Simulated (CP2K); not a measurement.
# H2 (hydrogen) at CAM-B3LYP/DZVP-MOLOPT-SCAN-GTH (admm exchange DEFAULT, admm type ADMM2, ngrids 5)

What is the vertical ionisation energy of H2 (hydrogen) at CAM-B3LYP/DZVP-MOLOPT-SCAN-GTH (admm exchange DEFAULT, admm type ADMM2, ngrids 5)? 

The calculation is run with CP2K 2026.2.

4 further runs of the same task are left out: 1 that didn't finish, 3 set aside as unsound or not needed. Runs told in other sessions of the task aren't counted.

## Step 1: The structure to begin with

The species is H2 (2 atoms), meant as a singlet with charge 0. SMILES: `[H][H]`. Geometry: relaxed at PBE0-D4/def2-TZVP.

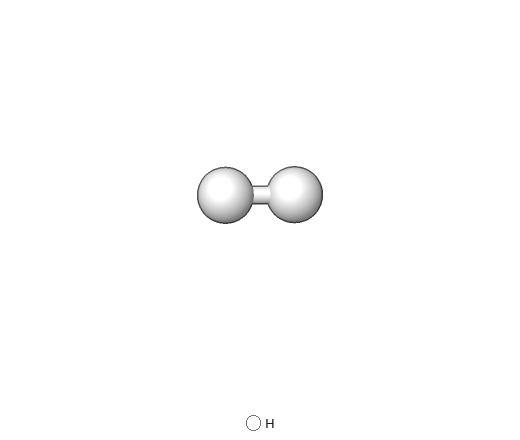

The structure, seen from a chosen angle (hydrogen white).

## Step 2: Energy and forces at CAM-B3LYP/DZVP-MOLOPT-SCAN-GTH (admm exchange DEFAULT, admm type ADMM2, ngrids 5)

File molecule.xyz:

```xyz
2

H      0.319300    -0.099200     0.165500
H     -0.319300     0.099200    -0.165500
```

File mol.inp:

```
&GLOBAL
 PROJECT_NAME mol
 RUN_TYPE ENERGY_FORCE
 PRINT_LEVEL MEDIUM
&END GLOBAL
&FORCE_EVAL
 METHOD QS
 &DFT
  BASIS_SET_FILE_NAME BASIS_MOLOPT_UZH
  BASIS_SET_FILE_NAME BASIS_ADMM_UZH
  POTENTIAL_FILE_NAME POTENTIAL_UZH
  &QS
   METHOD GPW
   EPS_DEFAULT 1.0E-10
  &END QS
  &MGRID
   CUTOFF 350
   REL_CUTOFF 60
   NGRIDS 5
  &END MGRID
  &POISSON
   PERIODIC NONE
   POISSON_SOLVER WAVELET
  &END POISSON
  &SCF
   SCF_GUESS ATOMIC
   EPS_SCF 1.0E-06
   MAX_SCF 150
   ADDED_MOS 10
   &DIAGONALIZATION
    ALGORITHM STANDARD
   &END DIAGONALIZATION
   &MIXING
    METHOD DIRECT_P_MIXING
    ALPHA 0.4
   &END MIXING
  &END SCF
  &XC
   &XC_FUNCTIONAL
    &HYB_GGA_XC_CAM_B3LYP
    &END HYB_GGA_XC_CAM_B3LYP
   &END XC_FUNCTIONAL
   &HF
    FRACTION 1.0
    &SCREENING
     EPS_SCHWARZ 1.0E-09
    &END SCREENING
    &INTERACTION_POTENTIAL
     POTENTIAL_TYPE MIX_CL
     SCALE_COULOMB 0.19
     SCALE_LONGRANGE 0.46
     OMEGA 0.33
    &END INTERACTION_POTENTIAL
    &MEMORY
     MAX_MEMORY 1050
    &END MEMORY
   &END HF
  &END XC
  &AUXILIARY_DENSITY_MATRIX_METHOD
   ADMM_TYPE ADMM2
   EXCH_CORRECTION_FUNC DEFAULT
  &END AUXILIARY_DENSITY_MATRIX_METHOD
  &PRINT
   &MOMENTS
    PERIODIC F
    REFERENCE COM
    MAX_MOMENT 1
   &END MOMENTS
   &MO ON
    ENERGIES T
    OCCUPATION_NUMBERS T
    NDIGITS 6
    &EACH
     QS_SCF 0
    &END EACH
    ADD_LAST NUMERIC
   &END MO
   &HIRSHFELD OFF
   &END HIRSHFELD
  &END PRINT
 &END DFT
 &SUBSYS
  &CELL
   ABC 7.6 7.6 7.6
   PERIODIC NONE
  &END CELL
  &TOPOLOGY
   COORD_FILE_NAME molecule.xyz
   COORD_FILE_FORMAT XYZ
   &CENTER_COORDINATES
   &END CENTER_COORDINATES
  &END TOPOLOGY
  &KIND H
   BASIS_SET ORB DZVP-MOLOPT-SCAN-GTH-q1
   BASIS_SET AUX_FIT admm-tzp-q1
   POTENTIAL GTH-SCAN-q1
  &END KIND
 &END SUBSYS
 &PRINT
  &FORCES ON
  &END FORCES
 &END PRINT
&END FORCE_EVAL
```

On the command line:

```
$ OMP_NUM_THREADS=1 cp2k.psmp -i mol.inp > mol.out 2>&1
```

The program printed:

```text
CP2K| version string:                                       CP2K version 2026.2
[...]
 GLOBAL| Method name                                                        CP2K
[...]
 GLOBAL| Run type                                                   ENERGY_FORCE
[...]
 *** WARNING in qs_environment.F:2210 :: More added MOs requested than     ***
 *** available. The full set of unoccupied MOs will be used. Use           ***
 *** 'ADDED_MOS -1' to always use all available MOs and to get rid of this ***
[...]
 DFT| Spin restricted Kohn-Sham (RKS) calculation                            RKS
 DFT| Multiplicity                                                             1
[...]
 DFT| Charge                                                                   0
[...]
 FUNCTIONAL| HYB_GGA_XC_CAM_B3LYP:
[...]
 QS| Method:                                                                 GPW
[...]
 QS| Density cutoff [a.u.]:                                                175.0
[...]
 QS| Relative density cutoff [a.u.]:                                        30.0
[...]
                             - Atoms:                                          2
[...]
                             - Spherical basis functions:                     10
[...]
 Number of electrons:                                                          2
[...]
     1 P_Mix/Diag. 0.40E+00    2.7     0.46201120        -1.1149266774 -1.11E+00
[...]
    10 DIIS/Diag.  0.22E-06    2.4     0.00000006        -1.1702939599 -1.33E-08
  *** SCF run converged in    10 steps ***
[...]
  Overlap energy of the core charge distribution:               0.00000047241416
  Self energy of the core charge distribution:                 -2.81294111676285
  Core Hamiltonian energy:                                      0.97582616297172
  Hartree energy:                                               1.36147556658416
  Exchange-correlation energy:                                 -0.42383454373235
  Hartree-Fock Exchange energy:                                -0.27082050132598
  Total energy:                                                -1.17029395985114
[...]
                     Mulliken Population Analysis
 #  Atom  Element  Kind  Atomic population                           Net charge
       1     H        1          1.000000                              0.000000
       2     H        1          1.000000                             -0.000000
 # Total charge                              2.000000                  0.000000
[...]
  Dipole moment [Debye]
    X= -0.6117237E-07 Y=  0.1815545E-07 Z= -0.3181392E-07  Total=      0.0000001
 ENERGY| Total FORCE_EVAL ( QS ) energy [hartree]             -1.170293959852239
 FORCES| Atomic forces [hartree/bohr]
 FORCES|   Atom     x               y               z               |f|
 FORCES|      1 -1.78719857E-03  5.54108590E-04 -9.26548023E-04   2.08796702E-03
 FORCES|      2  1.78719859E-03 -5.54108615E-04  9.26548036E-04   2.08796706E-03
 FORCES| Sum     2.79685164E-11 -2.51415624E-11  1.27575867E-11
 FORCES| Total atomic force                                       3.97126188E-11
[...]
```

Wall time 28 s (1 thread of Arm Neoverse V1, shared host); peak memory 0.43 GiB.

## Step 3: The doublet cation at the same level

molecule.xyz is that of step 2.

File gas.inp:

```
&FORCE_EVAL
   METHOD QUICKSTEP
   &DFT
      BASIS_SET_FILE_NAME BASIS_MOLOPT_UZH
      BASIS_SET_FILE_NAME BASIS_ADMM_UZH
      POTENTIAL_FILE_NAME POTENTIAL_UZH
      CHARGE 1
      MULTIPLICITY 2
      LSD T
      &QS
         METHOD GPW
         EPS_DEFAULT 1.0E-10
      &END
      &MGRID
         CUTOFF 350
         REL_CUTOFF 60
         NGRIDS 5
      &END
      &POISSON
         PERIODIC NONE
         POISSON_SOLVER WAVELET
      &END
      &SCF
         SCF_GUESS ATOMIC
         EPS_SCF 1.0E-06
         MAX_SCF 60
         ADDED_MOS 3
         &DIAGONALIZATION
            ALGORITHM STANDARD
         &END
         &MIXING
            METHOD DIRECT_P_MIXING
            ALPHA 0.4
         &END
      &END
      # exchange and correlation
      &XC
         &XC_FUNCTIONAL
            &HYB_GGA_XC_CAM_B3LYP
            &END
         &END
         # exact exchange
         &HF
            FRACTION 1.0
            &SCREENING
               EPS_SCHWARZ 1.0E-09
            &END
            &INTERACTION_POTENTIAL
               POTENTIAL_TYPE MIX_CL
               SCALE_COULOMB 0.19
               SCALE_LONGRANGE 0.46
               OMEGA 0.33
            &END
            &MEMORY
               MAX_MEMORY 1050
            &END
         &END
      &END
      &AUXILIARY_DENSITY_MATRIX_METHOD
         ADMM_TYPE ADMM2
         EXCH_CORRECTION_FUNC DEFAULT
      &END
      # extra output
      &PRINT
         &MOMENTS
            PERIODIC F
            REFERENCE COM
            MAX_MOMENT 1
         &END
         &MO ON
            ENERGIES T
            OCCUPATION_NUMBERS T
            NDIGITS 6
            &EACH
               QS_SCF 0
            &END
            ADD_LAST NUMERIC
         &END
         &HIRSHFELD OFF
         &END
      &END
   &END
   # atoms, cell and kinds
   &SUBSYS
      # box in angstrom
      &CELL
         ABC 7.6 7.6 7.6
         PERIODIC NONE
      &END
      &TOPOLOGY
         COORD_FILE_NAME molecule.xyz
         COORD_FILE_FORMAT XYZ
         &CENTER_COORDINATES
         &END
      &END
      &KIND H
         BASIS_SET ORB DZVP-MOLOPT-SCAN-GTH-q1
         BASIS_SET AUX_FIT admm-tzp-q1
         POTENTIAL GTH-SCAN-q1
      &END
   &END
   &PRINT
      &FORCES ON
      &END
   &END
&END

&GLOBAL
   PROJECT gas
   RUN_TYPE ENERGY_FORCE
   PRINT_LEVEL MEDIUM
&END
```

On the command line:

```
$ OMP_NUM_THREADS=1 cp2k.psmp -i gas.inp -o gas.out
```

The program printed:

```text
CP2K| version string:                                       CP2K version 2026.2
[...]
 GLOBAL| Method name                                                        CP2K
[...]
 GLOBAL| Run type                                                   ENERGY_FORCE
[...]
 DFT| Spin unrestricted (spin-polarized) Kohn-Sham calculation               UKS
 DFT| Multiplicity                                                             2
[...]
 DFT| Charge                                                                   1
[...]
 FUNCTIONAL| HYB_GGA_XC_CAM_B3LYP:
[...]
 QS| Method:                                                                 GPW
[...]
 QS| Density cutoff [a.u.]:                                                175.0
[...]
 QS| Relative density cutoff [a.u.]:                                        30.0
[...]
                             - Atoms:                                          2
[...]
                             - Spherical basis functions:                     10
[...]
 Number of electrons:                                                          1
[...]
     1 P_Mix/Diag. 0.40E+00    3.6     0.16859280        -0.5086186353 -5.09E-01
[...]
     9 DIIS/Diag.  0.18E-06    3.3     0.00000018        -0.5432750237 -7.12E-08
  *** SCF run converged in     9 steps ***
[...]
  Overlap energy of the core charge distribution:               0.00000047241416
  Self energy of the core charge distribution:                 -2.81294111676285
  Core Hamiltonian energy:                                      0.51943158467730
  Hartree energy:                                               2.08721884581846
  Exchange-correlation energy:                                 -0.19940909112850
  Hartree-Fock Exchange energy:                                -0.13757571870156
  Total energy:                                                -0.54327502368299
[...]
  Ideal and single determinant S**2 :                    0.750000       0.750000
[...]
                     Mulliken Population Analysis
 #  Atom  Element  Kind  Atomic population (alpha,beta) Net charge  Spin moment
       1     H        1         0.500000     0.000000     0.500000     0.500000
       2     H        1         0.500000     0.000000     0.500000     0.500000
 # Total charge and spin        1.000000     0.000000     1.000000     1.000000
[...]
  Dipole moment [Debye]
    X= -0.2701422E-08 Y=  0.2354485E-09 Z= -0.1453697E-08  Total=      0.0000000
 ENERGY| Total FORCE_EVAL ( QS ) energy [hartree]             -0.543275023685681
 FORCES| Atomic forces [hartree/bohr]
 FORCES|   Atom     x               y               z               |f|
 FORCES|      1  1.67588383E-01 -5.20676341E-02  8.68647610E-02   1.95812133E-01
 FORCES|      2 -1.67588383E-01  5.20676341E-02 -8.68647610E-02   1.95812133E-01
 FORCES| Sum     2.63158939E-12 -2.77068854E-11 -2.16930224E-11
 FORCES| Total atomic force                                       3.52871645E-11
[...]
```

Run time: 35 s. Hardware: 1 thread of Arm Neoverse V1, shared host; peak memory 0.54 GiB.

## Step 4: Outcome

At CAM-B3LYP/DZVP-MOLOPT-SCAN-GTH (admm exchange DEFAULT, admm type ADMM2, ngrids 5):

| quantity | value |
| --- | --- |
| singlet H2: total energy | -1.17029 Eh |
| singlet H2: dipole moment | 0.00 D |
| singlet H2: HOMO energy | -13.51 eV |
| singlet H2: LUMO energy | 7.29 eV |
| singlet H2: HOMO–LUMO gap | 20.80 eV |
| singlet H2: largest force on an atom | 0.107 eV/Å |
| doublet cation: total energy | -0.54328 Eh |
| doublet cation: HOMO energy (highest over α and β) | -30.57 eV |
| doublet cation: ⟨S²⟩ | 0.750 |
| doublet cation: largest force on an atom | 10.069 eV/Å |
| vertical ionisation energy (to the doublet cation) | 17.062 eV |

In words: The vertical ionisation energy comes to 17.06 eV (393 kcal/mol). The negative HOMO energy of the first species, 13.51 eV, lies 3.55 eV below that difference.
